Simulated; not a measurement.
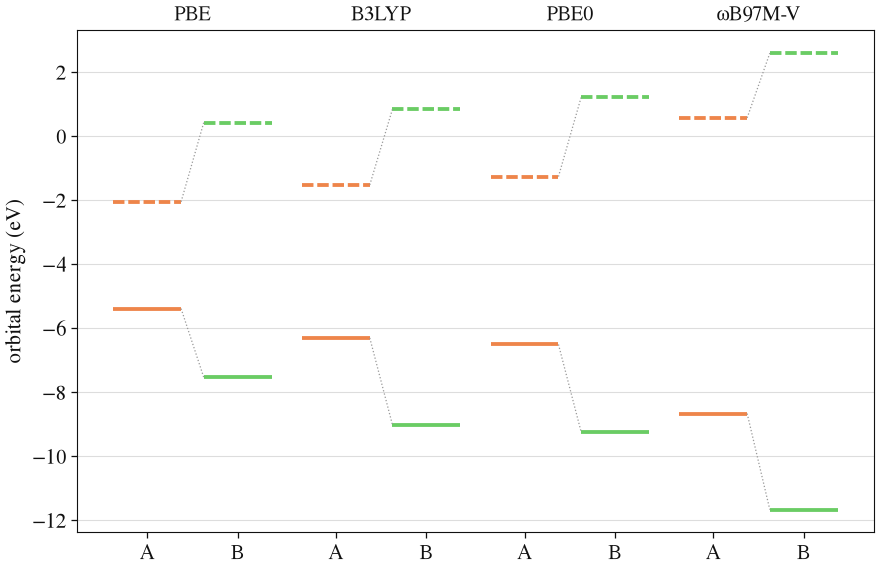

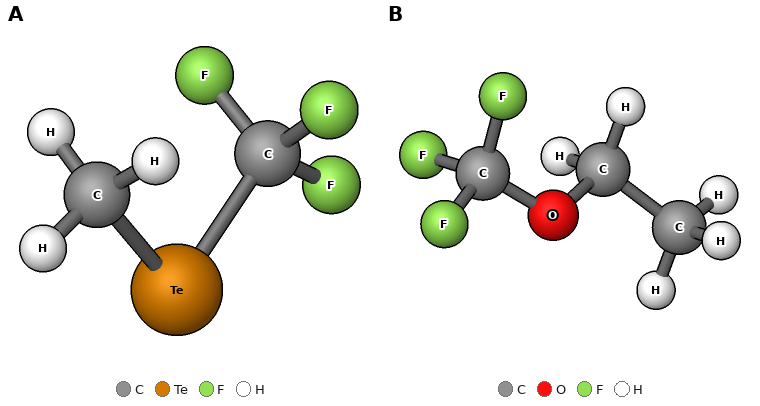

One change: A, C₂H₃F₃Te (SMILES C[Te]C(F)(F)F), becomes B, C₃H₅F₃O (SMILES CCOC(F)(F)F). CH₃Te (bound through Te) on C is replaced by C₂H₅O (bound through O). HOMO (solid) and LUMO (dashed) computed in def2-TZVPP at PBE0-D4/def2-TZVP geometries, both minima by their frequencies, gas phase. Empty levels above zero depend strongly on the basis.

Q: What does the change do to HOMO and LUMO?

A: PBE: the HOMO falls by 2.15 eV, the LUMO rises by 2.48 eV, and the separation goes from 3.34 to 7.96 eV. B3LYP: the HOMO falls by 2.71 eV, the LUMO rises by 2.36 eV, and the separation goes from 4.78 to 9.86 eV. PBE0: the HOMO falls by 2.73 eV, the LUMO rises by 2.47 eV, and the separation goes from 5.24 to 10.45 eV. ωB97M-V: the HOMO falls by 3.00 eV, the LUMO rises by 2.02 eV, and the separation goes from 9.24 to 14.26 eV.

Q: Do the functionals agree on the effect?

A: They agree on the direction for both levels; the HOMO shift lies between −3.00 and −2.15 eV and the LUMO shift between 2.02 and 2.48 eV, while the separations themselves differ by up to 6.3 eV between functionals.

Caveats: core potentials past krypton; spin-orbit coupling is left out, and with Te it can shift these values; one conformer of each flexible molecule.
